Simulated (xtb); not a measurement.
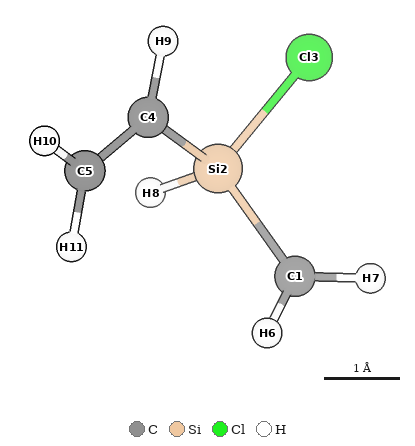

**Figure 1.** The input geometry (ball-and-stick view, seen at a tilt; atoms are numbered from 1 in the order of the input). Bond lengths as drawn: Cl–Si 2.09 Å, C–C 1.31 Å, C–H 1.07 Å, C–Si 1.84 to 1.85 Å and H–Si 1.46 Å.

Run report: C3H6ClSi, frequency calculation (part 1 of 2)

C3H6ClSi, multiplicity 2, computed with GFN-FF, ALPB solvent nitromethane (xtb 6.7.1 later snapshot).

The geometry was optimised with GFN-FF/ALPB(nitromethane).

**Input file (struc.tmol)**
```
$coord
     -1.726850629944     -1.930298544521      2.531477116549  c
      1.229002282412     -0.774749916574      1.133382140506  si
      3.553762258187      0.577405817379      4.028102412730  cl
      0.800091143905      1.748733658467     -1.234539179957  c
     -0.578350680442      1.427971546073     -3.269245092864  c
     -3.346081357091     -2.242292327697      1.374756858404  h
     -1.880277494003     -2.097652690118      4.532564801699  h
      2.661509171184     -2.876843463085      0.041687358309  h
      1.747259672090      3.495728768900     -0.830213378332  h
     -0.829098439918      2.902430354813     -4.640392574370  h
     -1.507566810443     -0.337939722867     -3.628841077119  h
$end
```

**File .CHRG**
```
0
```

**File .UHF**
```
1
```

**File input.inp**
```
$hess
   sccacc=0.1
$thermo
   imagthr=-50
$end
```

Run on 1 thread of Arm Neoverse V1, 24 GiB of memory available, shared host.

Command:
```bash
xtb struc.tmol --molden -v --input input.inp --hess --gfnff --alpb nitromethane --parallel 1 > struc.out 2> xtb.err
```

**Log**
```
* xtb version 6.7.1
$$$$$$$$$$$$$$$$$$$$$$$$$$$$$$$$$$$$$$$$$$$$$$$$$$$$$$$$$$$$$$$$$$$$$$$$
 CONSTRAINTS & SCANS: DEBUG SECTION
$$$$$$$$$$$$$$$$$$$$$$$$$$$$$$$$$$$$$$$$$$$$$$$$$$$$$$$$$$$$$$$$$$$$$$$$
   ID    Z sym.   atoms
    1    6 c      1, 4, 5
    2   14 si     2
    3   17 cl     3
    4    1 h      6-11
> hess
-> sccacc=0.1
$$$$$$$$$$$$$$$$$$$$$$$$$$$$$$$$$$$$$$$$$$$$$$$$$$$$$$$$$$$$$$$$$$$$$$$$

           -------------------------------------------------
          |                Calculation Setup                |
           -------------------------------------------------

          program call               : xtb struc.tmol --molden -v --input input.inp --hess --gfnff --alpb nitromethane --parallel 1
          coordinate file            : struc.tmol
          xtbhome directory          : .
          path for xtb               : [file]
          xcontrol input file        : input.inp
          omp threads                :                     1

          charge from .CHRG file: 0

          entering GFN-FF setup routine... 11

          ==================== Thresholds ====================
          CN  :   150.00000
          rep :   500.00000
          disp:  2500.00000
          HB1 :   250.00000
          HB2 :   450.00000

          Pauling EN used:
          Z : 1  EN :  2.20
          Z : 6  EN :  2.55
          Z :14  EN :  1.90
          Z :17  EN :  3.16
          electric field strengths (au): 0.000

           -------------------------------------------------
          |           Force Field Initialization            |
           -------------------------------------------------

          distances ...
          ----------------------------------------
          generating topology and atomic info file ...
          pair mat ...
          computing topology distances matrix with Floyd-Warshall algo ...
          making topology EEQ charges ...
          #fragments for EEQ constrain: 1
          ----------------------------------------
          generating topology and atomic info file ...
          pair mat ...
          computing topology distances matrix with Floyd-Warshall algo ...
          making topology EEQ charges ...
          #fragments for EEQ constrain: 1
          rings ...
          # BATM   52
          # H in HB   6
          iterative Hueckel run to get P ...
Hueckel system :  2 charge :   0 ndim/Nel :    2    2   eps(HOMO/LUMO)   -3.321182    0.000000

  atom   neighbors  erfCN metchar sp-hybrid imet pi  qest     coordinates
    1  c       3    2.78   0.00         2    0    0  -0.076   -1.726851   -1.930299    2.531477
    2  si      4    3.50   0.04         3    0    0   0.152    1.229002   -0.774750    1.133382
    3  cl      1    0.97   0.00         0    0    0  -0.198    3.553762    0.577406    4.028102
    4  c       3    2.78   0.00         2    0    1  -0.052    0.800091    1.748734   -1.234539
    5  c       3    2.82   0.00         2    0    1  -0.054   -0.578351    1.427972   -3.269245
    6  h       1    0.98   0.00         0    0    0   0.046   -3.346081   -2.242292    1.374757
    7  h       1    0.98   0.00         0    0    0   0.046   -1.880277   -2.097653    4.532565
    8  h       1    0.96   0.01         0    0    0   0.006    2.661509   -2.876843    0.041687
    9  h       1    0.98   0.00         0    0    0   0.044    1.747260    3.495729   -0.830213
   10  h       1    0.98   0.00         0    0    0   0.044   -0.829098    2.902430   -4.640393
   11  h       1    0.98   0.00         0    0    0   0.044   -1.507567   -0.337940   -3.628841

molecular fragment  # atoms  topo charge
       1            11            -0.000

          #atoms :   11
          #bonds :   10

 bond atoms        type  in ring    R      R0    piBO    fqq  kbond(tot)  alp
c  si     1    2      1    0     1.835   1.746   0.000   1.047  -0.119   0.525
c  h      1    6      1    0     1.066   0.950   0.000   1.046  -0.182   0.490
c  h      1    7      1    0     1.066   0.950   0.000   1.046  -0.182   0.490
si cl     2    3      1    0     2.091   1.940   0.000   1.047  -0.056   0.656
si c      2    4      1    0     1.845   1.746   0.000   1.047  -0.119   0.525
si h      2    8      1    0     1.465   1.374   0.000   1.013  -0.116   0.478
c  c      4    5      2    0     1.312   1.181   1.000   1.002  -0.311   0.491
c  h      4    9      1    0     1.073   0.950   0.000   1.043  -0.181   0.490
c  h      5   10      1    0     1.074   0.952   0.000   1.043  -0.181   0.490
c  h      5   11      1    0     1.073   0.952   0.000   1.043  -0.181   0.490
          #angl  :   15

 angle atoms        phi0    phi      FC  pi rings
    1    6    2   120.000 120.349   0.090 F   0
    1    7    2   120.000 119.551   0.090 F   0
    1    7    6   120.000 119.768   0.166 F   0
    2    3    1   100.000 108.672   0.280 F   0
    2    4    1   100.000 114.209   0.204 F   0
    2    4    3   100.000 108.797   0.281 F   0
    2    8    1    95.000 110.306   0.174 F   0
    2    8    3    95.000 104.142   0.239 F   0
    2    8    4    95.000 110.206   0.174 F   0
    4    5    2   120.000 122.156   0.109 F   0
    4    9    2   120.000 115.505   0.090 F   0
    4    9    5   120.000 122.338   0.202 F   0
    5   10    4   120.000 121.968   0.202 F   0
    5   11    4   120.000 120.876   0.202 F   0
    5   11   10   120.000 117.156   0.166 F   0
 torsion atoms        nrot   rings    phi0    phi      FC
    1    2    6    3   1      0     180.000 163.763   0.013
    1    2    6    4   1      0     180.000  42.105   0.043
    1    2    6    8   1      0     180.000  82.657   0.061
    1    2    7    3   1      0     180.000   9.605   0.013
    1    2    7    4   1      0     180.000 131.263   0.043
    1    2    7    8   1      0     180.000 103.975   0.061
    2    4    1    5   3      0     180.000  58.413   0.014
    2    4    1    9   3      0     180.000 121.343   0.020
    2    4    3    5   3      0     180.000 179.997   0.004
    2    4    3    9   3      0     180.000   0.247   0.006
    2    4    8    5   3      0     180.000  66.401   0.020
    2    4    8    9   3      0     180.000 113.843   0.028
    4    5    2   10   2      0     180.000 179.792   0.561
    4    5    2   11   2      0     180.000   0.208   0.561
    4    5    9   10   2      0     180.000   0.053   2.564
    4    5    9   11   2      0     180.000 179.948   2.564
 out-of-plane atoms          phi0    phi      FC
    4    9    5    2          0.000  -0.221   0.389
    5   11   10    4          0.000  -0.000   0.383
          #tors  :   18
          #nmol  :   1
          #optfrag :   1

 GFN-FF setup done.

           -------------------------------------------------
          |                   G F N - F F                   |
          |          A general generic force-field          |
          |                  Version 1.0.3                  |
           -------------------------------------------------
      * Solvation model:               ALPB
        Solvent                        nitromethane
        Parameter file                 internal GFN-FF/ALPB
        Dielectric constant                3.6562E+01
        Reference state                gsolv [1 M gas/solution]
        Free energy shift                 -1.1528E-04 Eh      -7.2342E-02 kcal/mol
        Temperature                        2.9815E+02 K
        Density                            1.1400E+00 kg/L
        Solvent mass                       6.1040E+01 g/mol
        Interaction kernel             P16
        Born radius scaling (c1)           1.8228E+00
        Born radii integrator          GBOBC
        Born offset                        0.0000E+00 a0       0.0000E+00 AA
        H-bond correction              true
        Ion screening                  false
        Surface tension                    1.0000E-05 Eh       1.5569E+01 dyn/cm
        Grid points                               230 per atom
          Number of HB bonds (bound hydrogen)     45
          Number of HB bonds (unbound hydrogen)   15
          Number of XB bonds                      0

 E+G (total)                   0 d,  0 h,  0 min,  0.000 sec
 distance/D3 list               ...        0 min,  0.000 sec (  0.447%)
 non bonded repulsion           ...        0 min,  0.000 sec (  3.519%)
 dCN                            ...        0 min,  0.000 sec (  1.499%)
 EEQ energy and q               ...        0 min,  0.000 sec (  6.187%)
 D3                             ...        0 min,  0.000 sec (  4.049%)
 EEQ gradient                   ...        0 min,  0.000 sec (  4.506%)
 bonds                          ...        0 min,  0.000 sec (  2.942%)
 bend and torsion               ...        0 min,  0.000 sec (  6.284%)
 bonded ATM                     ...        0 min,  0.000 sec (  1.504%)
 HB/XB (incl list setup)        ...        0 min,  0.000 sec ( 38.229%)
 GBSA                           ...        0 min,  0.000 sec ( 30.259%)

         :::::::::::::::::::::::::::::::::::::::::::::::::::::
         ::                     SUMMARY                     ::
         :::::::::::::::::::::::::::::::::::::::::::::::::::::
         :: total energy              -1.520958245239 Eh    ::
         :: total w/o Gsolv           -1.516374317816 Eh    ::
         :: w/o Gsasa/hb/shift        -1.518151705521 Eh    ::
         :: gradient norm              0.000091902476 Eh/a0 ::
         ::.................................................::
         :: bond energy               -1.588689301679 Eh    ::
         :: angle energy               0.012934365505 Eh    ::
         :: torsion energy             0.000302425102 Eh    ::
         :: repulsion energy           0.077701750861 Eh    ::
         :: electrostat energy        -0.012832174603 Eh    ::
         :: dispersion energy         -0.005959862689 Eh    ::
         :: HB energy                 -0.000016077151 Eh    ::
         :: XB energy                  0.000000000000 Eh    ::
         :: bonded atm energy          0.000184556838 Eh    ::
         :: external energy            0.000000000000 Eh    ::
         :: -> Gsolv                  -0.004583927423 Eh    ::
         ::    -> Gborn               -0.001777387705 Eh    ::
         ::    -> Gsasa               -0.002679546456 Eh    ::
         ::    -> Ghb                 -0.000011709472 Eh    ::
         ::    -> Gshift              -0.000115283789 Eh    ::
         :: add. restraining           0.000000000000 Eh    ::
         :: total charge               0.000000000000 e     ::
         ::.................................................::
         :: atomisation energy         0.000000000000 Eh    ::
         :::::::::::::::::::::::::::::::::::::::::::::::::::::

           -------------------------------------------------
          |                Numerical Hessian                |
           -------------------------------------------------
step length          :   0.00500
SCC accuracy         :   0.10000
Hessian scale factor :   1.00000
frozen atoms in %    :   0.00000    0
RMS gradient         :   0.00009
estimated CPU  time      0.00 min
```

Cost: the xtb run behind this (11 atoms in its input) took 0.03 s of wall time on one thread of Arm Neoverse V1. The machine was shared with other jobs.
